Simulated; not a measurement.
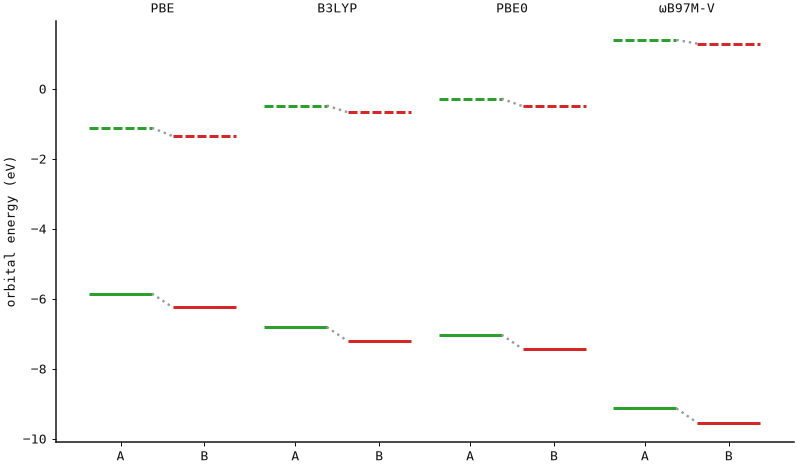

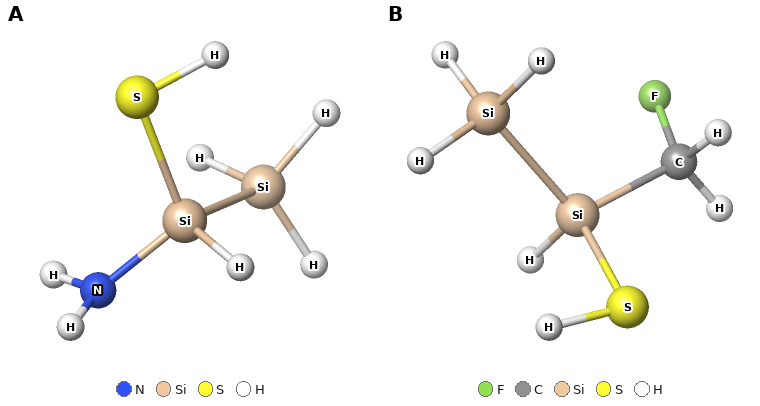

One change: A, Si₂NH₇S (SMILES N[Si@@H]([SiH3])S), becomes B, CH₇FSSi₂ (SMILES FC[Si@H]([SiH3])S). NH₂ on Si is replaced by CH₂F (bound through C). HOMO (solid) and LUMO (dashed) computed in def2-TZVPP at PBE0-D4/def2-TZVP geometries, both minima by their frequencies, gas phase. Empty levels above zero depend strongly on the basis.

**What does the change do to HOMO and LUMO?**

PBE: the HOMO falls by 0.40 eV, the LUMO falls by 0.24 eV, and the separation goes from 4.74 to 4.89 eV. B3LYP: the HOMO falls by 0.40 eV, the LUMO falls by 0.19 eV, and the separation goes from 6.33 to 6.54 eV. PBE0: the HOMO falls by 0.41 eV, the LUMO falls by 0.22 eV, and the separation goes from 6.75 to 6.94 eV. ωB97M-V: the HOMO falls by 0.41 eV, the LUMO falls by 0.10 eV, and the separation goes from 10.53 to 10.84 eV.

**Do the functionals agree on the effect?**

They agree on the direction for both levels; the HOMO shift lies between −0.41 and −0.40 eV and the LUMO shift between −0.24 and −0.10 eV, while the separations themselves differ by up to 5.9 eV between functionals.

Caveats: one conformer of each flexible molecule.
